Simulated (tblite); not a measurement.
**CH8AsGeN: molecular dynamics**

CH8AsGeN, SMILES C[NH][GeH2][AsH2], computed with GFN2-xTB Langevin dynamics, gas phase (tblite 0.8.0).

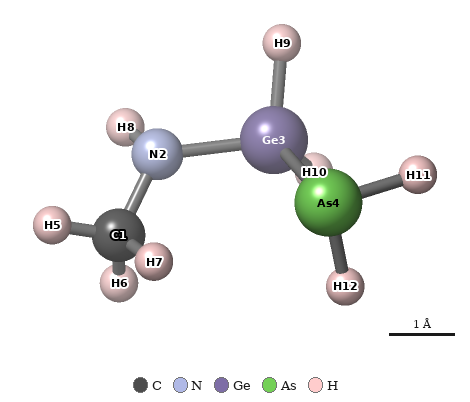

*The input geometry (ball-and-stick view, seen at a tilt; atoms are numbered from 1 in the order of the input). Sticks mark near contacts.*

Bond lengths as drawn: As–Ge 2.38 Å, As–H 1.50 to 1.51 Å, C–H 1.09 to 1.10 Å, C–N 1.45 Å, Ge–H 1.52 to 1.54 Å, Ge–N 1.83 Å and H–N 1.01 Å.

### The input
```
{"job": {"kind": "md", "xc": "GFN2-xTB", "basis": "xTB", "temperature": 600, "steps": 2000, "every": 50}, "charge": 0, "multiplicity": 1}
C     -1.482376    -0.970657     0.217276
N     -1.150431     0.437910     0.303962
Ge     0.527125     1.054562    -0.091822
As     2.075649    -0.408680     0.968949
H     -2.366868    -1.184770     0.821514
H     -1.674073    -1.317708    -0.805361
H     -0.645024    -1.547296     0.622458
H     -1.913947     1.003179    -0.041014
H      0.466637     2.474298     0.445481
H      0.721107     1.273186    -1.607269
H      3.232682     0.426858     0.506341
H      2.210718    -1.241567    -0.278284
```

The first line tells a small driver script what to run in tblite; the rest is the geometry in Å.

Command:
```bash
OMP_NUM_THREADS=1 python <driver script> task.json out
```

### The program's output
```
t/fs     T/K      E/eV
    0.0   523.0   -365.52483
   25.0   466.2   -365.16956
   50.0   485.6   -365.00154
   75.0   542.9   -365.07882
  100.0   496.9   -364.93799
  125.0   423.9   -364.88407
  150.0   423.5   -364.99178
  175.0   543.1   -365.04700
  200.0   399.4   -364.87412
  225.0   539.5   -364.90886
  250.0   659.9   -364.97394
  275.0   513.2   -364.81867
  300.0   683.1   -364.81856
  325.0   495.6   -364.76124
  350.0   602.8   -364.74124
  375.0   466.2   -364.84541
  400.0   606.4   -364.80139
  425.0   334.8   -364.99138
  450.0   646.4   -364.97023
  475.0   461.2   -364.54225
  500.0   766.8   -364.82419
  525.0   659.6   -364.76789
  550.0   550.1   -364.91662
  575.0   337.0   -364.54888
  600.0   681.4   -364.91819
  625.0   485.1   -364.73151
  650.0   651.0   -365.09825
  675.0   489.8   -364.78769
  700.0   582.5   -364.70384
  725.0   587.1   -364.71663
  750.0   680.4   -365.11452
  775.0   689.5   -364.71815
  800.0   614.2   -364.74167
  825.0   452.7   -364.59013
  850.0   507.4   -364.77911
  875.0   578.0   -364.79889
  900.0   498.9   -364.77296
  925.0   493.3   -364.87006
  950.0   477.8   -364.79526
  975.0   549.1   -364.89539
 1000.0   531.0   -365.06560
```

### Trajectory as extended XYZ (Å, eV, eV/Å), 8 of the 41 frames kept, from step=0 to step=40
```
12
Properties=species:S:1:pos:R:3:forces:R:3 step=0 time_fs=0.0 energy=-365.52483 temperature=523.0
C    -1.4824   -0.9707    0.2173   -0.0051   0.0002  -0.0006
N    -1.1504    0.4379    0.3040   -0.0058   0.0029  -0.0008
Ge    0.5271    1.0546   -0.0918    0.0035  -0.0013   0.0041
As    2.0756   -0.4087    0.9689    0.0081  -0.0022  -0.0015
H    -2.3669   -1.1848    0.8215    0.0011   0.0024   0.0066
H    -1.6741   -1.3177   -0.8054    0.0062  -0.0013  -0.0014
H    -0.6450   -1.5473    0.6225   -0.0043  -0.0041  -0.0050
H    -1.9139    1.0032   -0.0410   -0.0046   0.0038  -0.0012
H     0.4666    2.4743    0.4455   -0.0068   0.0045   0.0017
H     0.7211    1.2732   -1.6073    0.0028  -0.0076  -0.0014
H     3.2327    0.4269    0.5063    0.0042  -0.0027   0.0009
H     2.2107   -1.2416   -0.2783    0.0007   0.0053  -0.0014
12
Properties=species:S:1:pos:R:3:forces:R:3 step=6 time_fs=150.0 energy=-364.99178 temperature=423.5
C    -2.2855   -0.1783    0.2255    1.2595  -2.3247  -0.6022
N    -1.5974    1.0484    0.2992    2.4288  -0.4323   1.0262
Ge    0.2866    1.1718   -0.0270   -1.0796   0.7400   0.8769
As    1.8033   -0.2272    1.1037   -0.2523  -0.9440  -0.1488
H    -3.3278   -0.1779    0.4280   -0.9007   0.5283  -0.1493
H    -2.0649   -0.7621   -0.7258   -0.6426   0.5514   0.4750
H    -1.8613   -0.8425    1.0050    0.0104   0.1717  -0.0237
H    -2.0087    1.8365   -0.0837   -1.2669   1.3485  -0.9490
H     0.4652    2.5296    0.7669   -0.0126  -0.2235  -0.6659
H     0.5737    1.4229   -1.5184   -0.0038   0.0950   0.0374
H     2.3753   -0.5716   -0.2420    0.2296  -0.0798   0.0792
H     0.9743   -1.5459    0.9975    0.2303   0.5694   0.0441
12
Properties=species:S:1:pos:R:3:forces:R:3 step=11 time_fs=275.0 energy=-364.81867 temperature=513.2
C    -2.2535    0.1955    0.1789   -2.0749  -2.5930  -0.2670
N    -1.4480    1.1766    0.7527    1.6070   2.1405  -0.5050
Ge    0.3829    1.1759    0.3932    0.0549  -1.0274  -1.1222
As    1.4723   -0.6487    1.3212   -0.0851  -1.6654  -0.0301
H    -3.1484    0.0180    0.8288    0.3645   0.0945  -0.1981
H    -2.6779    0.3757   -0.8130    0.2318   0.3994  -0.1864
H    -1.7934   -0.8415    0.0748    0.0629   1.1895   0.3647
H    -1.6723    2.1395    0.3955   -0.4082  -1.1544   0.5439
H     0.6924    2.5517    0.6682    0.4485   1.2737   0.5514
H     0.8114    1.1052   -1.1112   -0.3946   0.1854  -0.0059
H     2.3986   -1.1338    0.1164   -0.6321   0.5601   0.4406
H     0.2950   -1.5956    0.7333    0.8253   0.5970   0.4141
12
Properties=species:S:1:pos:R:3:forces:R:3 step=17 time_fs=425.0 energy=-364.99138 temperature=334.8
C    -2.5119    0.6586    0.6159    0.2105  -2.0496  -0.2937
N    -1.2716    1.2774    0.9331    0.5050   0.9157   0.5072
Ge    0.4103    0.7211    0.7113    0.0330  -1.0597  -0.9112
As    1.0946   -1.3827    1.6378    0.6447   0.1659   0.0139
H    -3.2090    0.6061    1.4701    0.3153  -0.2174  -0.1558
H    -3.0627    1.1481   -0.2014    0.3112  -0.1447  -0.0200
H    -2.1882   -0.4369    0.2849   -1.1128   1.8677   0.4785
H    -1.2609    2.0622    1.5640   -0.7801   0.1213   0.0148
H     1.2351    1.8427    1.1060    0.5019   0.9903   0.5718
H     0.5690    0.8109   -0.7986    0.0980  -0.2388  -0.1859
H     2.5671   -0.9871    1.4231   -0.3460   0.1139   0.4907
H     1.3041   -1.8841    0.2737   -0.3806  -0.4649  -0.5104
12
Properties=species:S:1:pos:R:3:forces:R:3 step=23 time_fs=575.0 energy=-364.54888 temperature=337.0
C    -2.0546   -0.0594    1.7416    1.3581  -0.6233   2.6722
N    -1.0538    0.7852    1.1601   -0.5904   0.9770  -0.4492
Ge    0.6241    0.3559    0.7301    0.6157   1.4109   0.4480
As    0.9198   -1.7044    1.6796   -1.9877  -1.5409  -0.2058
H    -2.4846   -0.7972    1.1113   -0.2812  -0.3903  -1.0764
H    -1.5042   -0.6760    2.5610   -0.6537   0.3726  -0.7543
H    -2.8533    0.3898    2.3229   -0.0303   0.6704  -0.3064
H    -1.1845    1.7917    1.1484   -0.7031  -0.3769   0.1259
H     1.7873    1.2722    1.6359   -0.7272  -0.3299  -0.4581
H     0.6810    1.1682   -0.5556    0.2995  -0.2604  -0.2755
H     2.2488   -1.3111    1.7064    2.3578  -0.0185  -0.1228
H     0.9559   -2.4468    0.3357    0.3423   0.1094   0.4023
12
Properties=species:S:1:pos:R:3:forces:R:3 step=29 time_fs=725.0 energy=-364.71663 temperature=587.1
C    -2.1758    0.3218    1.1311   -0.9512  -0.3842   0.5341
N    -1.0242    1.1298    0.8605   -0.4795   0.3434   0.4454
Ge    0.5207    0.4254    0.4943    1.5890  -1.6529  -2.1312
As    0.8969   -1.5893    1.7559    0.4681  -1.1892  -0.4789
H    -2.8486    0.6665    1.9777    0.8069  -0.1034  -0.9725
H    -2.7653    0.1900    0.2109   -0.1825   0.2750   0.2466
H    -1.8505   -0.7073    1.3828   -0.0687   0.3630   0.1181
H    -0.9888    2.0843    1.1342   -0.6807   0.5178   0.2831
H     1.5756    1.5205    0.3459   -0.1760   0.1131   0.1168
H     0.3056   -0.1211   -1.1454    0.2698   0.4700   1.0004
H     1.8021   -2.5956    0.8048   -0.2781   1.1805   0.5801
H    -0.1797   -2.2257    0.9281   -0.3171   0.0669   0.2580
12
Properties=species:S:1:pos:R:3:forces:R:3 step=34 time_fs=850.0 energy=-364.77911 temperature=507.4
C    -2.1730    0.9060    0.9155    0.4524  -2.1798   0.5169
N    -0.7934    1.3888    0.6819   -1.8087   1.9019  -1.5475
Ge    0.6312    0.2638    0.3446   -0.2878  -0.7941  -0.7178
As    0.9064   -1.5338    1.9569   -0.3920   0.0621  -0.3256
H    -2.9150    1.4171    1.5493    1.1141   0.5053   0.1662
H    -2.7243    0.7160    0.0075    0.0151   0.0842  -0.7001
H    -2.0260   -0.1217    1.3298   -0.4823   0.4595   0.2702
H    -0.9634    1.8949   -0.2415    0.9405  -0.1965   1.5396
H     1.8373    1.1023   -0.1619   -0.3807   0.0082   0.3107
H     0.0868   -0.3299   -1.0270    0.4481  -0.0975   0.1754
H     0.5750   -2.5775    0.8938    0.2682   0.1967   0.0913
H    -0.5898   -1.4661    2.1532    0.1132   0.0501   0.2207
12
Properties=species:S:1:pos:R:3:forces:R:3 step=40 time_fs=1000.0 energy=-365.06560 temperature=531.0
C    -1.6060    0.6602    1.7939   -0.2221   1.3157  -1.2516
N    -0.6753    1.1730    0.7142   -1.2020  -2.0583   0.9673
Ge    0.6437    0.0084    0.1910   -0.9621  -0.3562   0.3685
As    1.2361   -1.5003    1.9683    0.9338  -0.0654  -0.7631
H    -2.6757    0.6752    1.4224    1.1043  -0.0196   0.4209
H    -1.3684   -0.3223    2.1673    0.1573  -0.4970  -0.2612
H    -1.4806    1.3465    2.6228   -0.4347   0.0510   0.3331
H    -0.5680    2.1310    0.9073    0.5067   0.9823  -0.1554
H     1.7286    0.8698   -0.2900    0.4932   0.4101  -0.5273
H    -0.0517   -0.7794   -0.9569    0.3168   0.3361   0.0978
H     2.6492   -1.4697    1.3215   -0.2701   0.1654   0.6460
H     1.0957   -2.6207    0.9897   -0.4210  -0.2642   0.1250
```

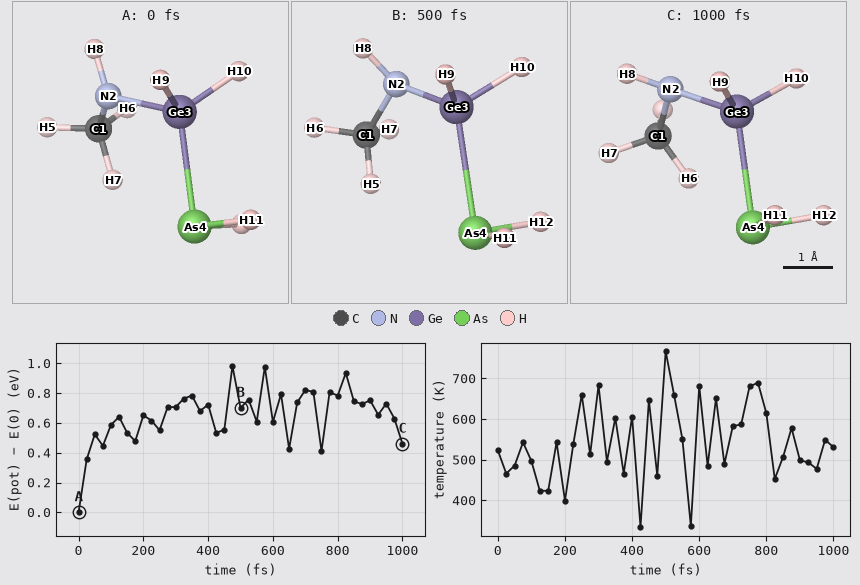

*Frames of the molecular dynamics (ball-and-stick, seen at a tilt) above the curves, on which the letters mark them.*

The trajectory kept here has 41 frames over 1000 fs. The temperature starts at 523 K, ranges from 335 to 767 K and averages 565 K over the second half. The potential energy ends 0.459 eV above its first value. After an unweighted best fit of the last frame on the first, the root-mean-square displacement is 0.82 Å, and H7 has moved furthest (1.48 Å).

### Key numbers

```csv
quantity,value
outcome,finished
mean temperature over the second half,565 K
trajectory,"41 frames kept, 1000 fs"
hardware,"1 CPU thread, shared host"
wall time,26 s
peak memory,0.18 GiB
```

Hardware used: one thread of Intel Xeon at 2.5 GHz. The machine was shared with other jobs.
